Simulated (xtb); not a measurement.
# Geometry relaxation, with input and output: VSCl$_{3}$ (part 1 of 3)

The run: geometry relaxation of VSCl$_{3}$. Method and program: GFN2-xTB, ddCOSMO solvent thf (xtb 6.7.1).

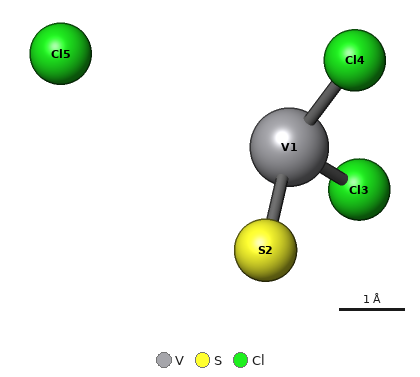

Fig. 1: The input geometry (ball-and-stick view, seen at a tilt; atoms are numbered from 1 in the order of the input). Sticks mark near contacts.

## Input (geo.gen)
```
5 C
 V S Cl
   1  1      0.95664400      1.65658900      0.56195600
   2  2      0.96666400      1.64126900      2.59539600
   3  3      2.86876400      1.66554900     -0.04821400
   4  3     -0.00806600      3.31720900     -0.02137400
   5  3     -0.95691000     -1.65582000     -0.65462000
```

Machine: 1 thread of Intel Xeon (Granite Rapids), 176 GiB of memory available, shared host.

Launched with:
```bash
xtb geo.gen --gfn 2 --opt --cosmo thf > geo.out
```

## The program's output
```
* xtb version 6.7.1
   ID    Z sym.   atoms
    1   23 V      1
    2   16 S      2
    3   17 Cl     3-5

           -------------------------------------------------
          |                Calculation Setup                |
           -------------------------------------------------

          program call               : xtb geo.gen --gfn 2 --opt --cosmo thf
          coordinate file            : geo.gen
          omp threads                :                     1

molecular fragmentation (1/2 indicates fragments):
11112
# atoms in fragment 1/2:     4     1
 fragment masses (1/2) :      153.91       35.45
CMA distance (Bohr)    :   8.464
constraining FC (au)   :  0.0500

           -------------------------------------------------
          |                 G F N 2 - x T B                 |
           -------------------------------------------------

      * Hamiltonian:
        H0-scaling (s, p, d)           1.850000    2.230000    2.230000
        zeta-weighting                 0.500000
      * Dispersion:
        s8                             2.700000
        a1                             0.520000
        a2                             5.000000
        s9                             5.000000
      * Repulsion:
        kExp                           1.500000    1.000000
        rExp                           1.000000
      * Coulomb:
        alpha                          2.000000
        third order                    shell-resolved
        anisotropic                    true
        a3                             3.000000
        a5                             4.000000
        cn-shift                       1.200000
        cn-exp                         4.000000
        max-rad                        5.000000

      * Solvation model:               COSMO
        Solvent                        thf
        Parameter file                 internal GFN2-xTB/ALPB+COSMO
        Dielectric constant                7.6000E+00
        Reference state                gsolv [1 M gas/solution]
        Free energy shift                  0.0000E+00 Eh       0.0000E+00 kcal/mol
        Temperature                        2.9815E+02 K
        Density                            8.8300E-01 kg/L
        Solvent mass                       7.2106E+01 g/mol
        vdW Radii scaling                  1.0000E+00
        Surface tension                    1.0000E-05 Eh       1.5569E+01 dyn/cm
        Grid points                               230 per atom

          ...................................................
          :                      SETUP                      :
          :.................................................:
          :  # basis functions                  50          :
          :  # atomic orbitals                  45          :
          :  # shells                           15          :
          :  # electrons                        32          :
          :  max. iterations                   250          :
          :  Hamiltonian                  GFN2-xTB          :
          :  restarted?                      false          :
          :  GBSA solvation                   true          :
          :  PC potential                    false          :
          :  electronic temp.          300.0000000     K    :
          :  accuracy                    1.0000000          :
          :  -> integral cutoff          0.2500000E+02      :
          :  -> integral neglect         0.1000000E-07      :
          :  -> SCF convergence          0.1000000E-05 Eh   :
          :  -> wf. convergence          0.1000000E-03 e    :
          :  Broyden damping             0.4000000          :
          :  net charge                          0          :
          :  unpaired electrons                  0          :
          ...................................................

 iter      E             dE          RMSdq      gap      omega  full diag
   1    -10.5241162 -0.105241E+02  0.397E+01    0.13       0.0  T
   2    -14.2257750 -0.370166E+01  0.337E+01    5.12       1.0  T
   3    -15.8546843 -0.162891E+01  0.233E+01    6.48       1.0  T
   4    -18.7012029 -0.284652E+01  0.148E+01    1.03       1.0  T
   5    -16.9821141  0.171909E+01  0.184E+01    3.58       1.0  T
   6    -17.2777282 -0.295614E+00  0.152E+01    3.05       1.0  T
   7    -18.6268219 -0.134909E+01  0.703E+00    1.27       1.0  T
   8    -13.6817025  0.494512E+01  0.363E+01    0.08       1.0  T
   9    -15.4684276 -0.178673E+01  0.317E+01    0.01       1.0  T
  10    -14.9339946  0.534433E+00  0.331E+01    0.02       1.0  T
  11    -14.6447084  0.289286E+00  0.337E+01    0.03       1.0  T
  12    -18.5650718 -0.392036E+01  0.122E+01    1.37       1.0  T
  13    -18.3367294  0.228342E+00  0.145E+01    1.72       1.0  T
  14    -18.2843441  0.523854E-01  0.153E+01    1.84       1.0  T
  15    -18.2901829 -0.583887E-02  0.156E+01    1.85       1.0  T
  16    -18.2565883  0.335946E-01  0.161E+01    1.90       1.0  T
  17    -18.2204565  0.361318E-01  0.164E+01    1.92       1.0  T
  18    -18.2010847  0.193719E-01  0.167E+01    1.93       1.0  T
  19    -18.2620469 -0.609622E-01  0.147E+01    1.94       1.0  T
  20    -18.3981469 -0.136100E+00  0.126E+01    1.77       1.0  T
  21    -18.7701721 -0.372025E+00  0.725E+00    1.21       1.0  T
  22    -18.7675546  0.261747E-02  0.699E+00    1.16       1.0  T
  23    -18.9197283 -0.152174E+00  0.264E+00    0.67       1.0  T
  24    -18.9204205 -0.692207E-03  0.262E+00    0.67       1.0  T
  25    -18.9551080 -0.346875E-01  0.167E+00    0.47       1.0  T
  26    -18.9585787 -0.347069E-02  0.253E+00    0.42       1.0  T
  27    -18.9603545 -0.177582E-02  0.285E+00    0.39       1.0  T
  28    -18.9600288  0.325740E-03  0.323E+00    0.37       1.0  T
  29    -18.9660237 -0.599491E-02  0.387E+00    0.30       1.0  T
  30    -18.9630591  0.296458E-02  0.477E+00    0.26       1.0  T
  31    -18.9627100  0.349150E-03  0.478E+00    0.26       1.0  T
  32    -18.9589227  0.378729E-02  0.464E+00    0.30       1.0  T
  33    -18.9507448  0.817784E-02  0.497E+00    0.32       1.0  T
  34    -18.9523237 -0.157886E-02  0.512E+00    0.28       1.0  T
  35    -18.9598868 -0.756315E-02  0.458E+00    0.27       1.0  T
  36    -18.9737865 -0.138996E-01  0.334E+00    0.26       1.0  T
  37    -18.9795165 -0.572998E-02  0.273E+00    0.24       1.0  T
  38    -18.9838620 -0.434554E-02  0.159E+00    0.25       1.0  T
  39    -18.9806890  0.317297E-02  0.127E+00    0.26       1.0  T
  40    -18.9761378  0.455119E-02  0.452E-01    0.30       1.0  T
  41    -18.9750090  0.112878E-02  0.425E-01    0.31       1.0  T
  42    -18.9695671  0.544194E-02  0.346E-01    0.35       1.0  T
  43    -18.9695290  0.381349E-04  0.222E-01    0.35       1.0  T
  44    -18.9694110  0.118008E-03  0.187E-01    0.35       1.0  T
  45    -18.9705104 -0.109945E-02  0.682E-02    0.35       1.0  T
  46    -18.9705851 -0.746580E-04  0.348E-02    0.35       1.3  T
  47    -18.9706988 -0.113681E-03  0.244E-02    0.35       1.8  T
  48    -18.9706911  0.760329E-05  0.254E-02    0.35       1.8  T
  49    -18.9707874 -0.962223E-04  0.158E-02    0.35       2.8  T
  50    -18.9708550 -0.676710E-04  0.356E-03    0.35      12.6  T
  51    -18.9708791 -0.240660E-04  0.171E-03    0.35      26.1  T
  52    -18.9708741  0.502676E-05  0.163E-03    0.35      27.5  T
  53    -18.9708585  0.155668E-04  0.117E-03    0.35      38.3  T
  54    -18.9708464  0.120818E-04  0.337E-04    0.35     132.7  T
  55    -18.9708453  0.115421E-05  0.133E-04    0.35     337.2  T
  56    -18.9708456 -0.341946E-06  0.632E-05    0.35     707.2  T
  57    -18.9708459 -0.281142E-06  0.432E-05    0.35    1034.8  T

   *** convergence criteria satisfied after 57 iterations ***

         #    Occupation            Energy/Eh            Energy/eV
      -------------------------------------------------------------
         1        2.0000           -1.1147702             -30.3344
       ...           ...                  ...                  ...
        10        2.0000           -0.4815790             -13.1044
        11        2.0000           -0.4648798             -12.6500
        12        2.0000           -0.4480968             -12.1933
        13        2.0000           -0.4413586             -12.0100
        14        2.0000           -0.4242951             -11.5457
        15        1.9983           -0.4176588             -11.3651
        16        1.9982           -0.4176368             -11.3645 (HOMO)
        17        0.0035           -0.4049456             -11.0191 (LUMO)
        18                         -0.3831873             -10.4271
        19                         -0.3821533             -10.3989
        20                         -0.3295671              -8.9680
        21                         -0.3245960              -8.8327
       ...                                ...                  ...
        45                          0.9157893              24.9199
      -------------------------------------------------------------
                  HL-Gap            0.0126912 Eh            0.3453 eV
             Fermi-level           -0.4109668 Eh          -11.1830 eV

 SCC (total)                   0 d,  0 h,  0 min,  0.072 sec
 SCC setup                      ...        0 min,  0.000 sec (  0.258%)
 Dispersion                     ...        0 min,  0.000 sec (  0.026%)
 classical contributions        ...        0 min,  0.000 sec (  0.011%)
 integral evaluation            ...        0 min,  0.001 sec (  1.657%)
 iterations                     ...        0 min,  0.067 sec ( 93.326%)
 molecular gradient             ...        0 min,  0.002 sec (  3.289%)
 printout                       ...        0 min,  0.001 sec (  1.423%)

         :::::::::::::::::::::::::::::::::::::::::::::::::::::
         ::                     SUMMARY                     ::
         :::::::::::::::::::::::::::::::::::::::::::::::::::::
         :: total energy             -18.931491346217 Eh    ::
         :: total w/o Gsasa/hb       -18.909945237010 Eh    ::
         :: gradient norm              0.018440682977 Eh/a0 ::
         :: HOMO-LUMO gap              0.345345031588 eV    ::
         ::.................................................::
         :: SCC energy               -18.970832507186 Eh    ::
         :: -> isotropic ES            0.085204496738 Eh    ::
         :: -> anisotropic ES         -0.017301993688 Eh    ::
         :: -> anisotropic XC         -0.010899600702 Eh    ::
         :: -> dispersion             -0.005359854191 Eh    ::
         :: -> Gsolv                  -0.065369726989 Eh    ::
         ::    -> Gelec               -0.043823617783 Eh    ::
         ::    -> Gsasa               -0.021546109206 Eh    ::
         ::    -> Ghb                  0.000000000000 Eh    ::
         ::    -> Gshift               0.000000000000 Eh    ::
         :: repulsion energy           0.039341160969 Eh    ::
         :: add. restraining           0.000000000000 Eh    ::
         :: total charge               0.000000000000 e     ::
         :::::::::::::::::::::::::::::::::::::::::::::::::::::

      -----------------------------------------------------------
     |                   =====================                   |
     |                        A N C O P T                        |
     |                   =====================                   |
     |               Approximate Normal Coordinate               |
     |                Rational Function Optimizer                |
      -----------------------------------------------------------
      -----------------------------------------------------------
     |                   =====================                   |
     |                        A N C O P T                        |
     |                   =====================                   |
     |               Approximate Normal Coordinate               |
     |                Rational Function Optimizer                |
      -----------------------------------------------------------

          ...................................................
          :                      SETUP                      :
          :.................................................:
          :   optimization level            normal          :
          :   max. optcycles                   200          :
          :   ANC micro-cycles                  20          :
          :   degrees of freedom                 9          :
          :.................................................:
          :   RF solver                   davidson          :
          :   write xtbopt.log                true          :
          :   linear?                        false          :
          :   energy convergence         0.5000000E-05 Eh   :
          :   grad. convergence          0.1000000E-02 Eh/α :
          :   maxmium RF displ.          1.0000000          :
          :   Hlow (freq-cutoff)         0.1000000E-01      :
          :   Hmax (freq-cutoff)         5.0000000          :
          :   S6 in model hess.         20.0000000          :
          ...................................................

generating ANC from exact Hessian ...
Using Lindh-Hessian (1995)
 Shifting diagonal of input Hessian by    1.0274828701973288E-002
 Lowest  eigenvalues of input Hessian
    0.000000    0.010000    0.010103    0.000000    0.000000    0.000000
    0.000000    0.000000    0.011104    0.013349    0.013361    0.016171
    0.246134    0.399000    0.442095
 Highest eigenvalues
    0.013349    0.013361    0.016171    0.246134    0.399000    0.442095

........................................................................
.............................. CYCLE    1 ..............................
........................................................................

 iter      E             dE          RMSdq      gap      omega  full diag
   1    -18.9708466 -0.189708E+02  0.211E-05    0.35       0.0  T
   2    -18.9708459  0.696486E-06  0.109E-04    0.35     411.1  T
   3    -18.9708468 -0.858249E-06  0.360E-05    0.35    1242.0  T
     SCC iter.                  ...        0 min,  0.003 sec
     gradient                   ...        0 min,  0.002 sec
 * total energy  :   -18.9314922 Eh     change       -0.8858977E-06 Eh
   gradient norm :     0.0184166 Eh/α   predicted     0.0000000E+00 (-100.00%)
   displ. norm   :     0.7116621 α      lambda       -0.1289220E-01
   maximum displ.:     0.5200046 α      in ANC's #3, #5, #6, ...

........................................................................
.............................. CYCLE    2 ..............................
........................................................................
```

Timing: the xtb run behind this (5 atoms in its input) needed 0.36 s of wall time on one thread of Intel Xeon 6975P-C (Granite Rapids). The machine was shared, so the time is rough.
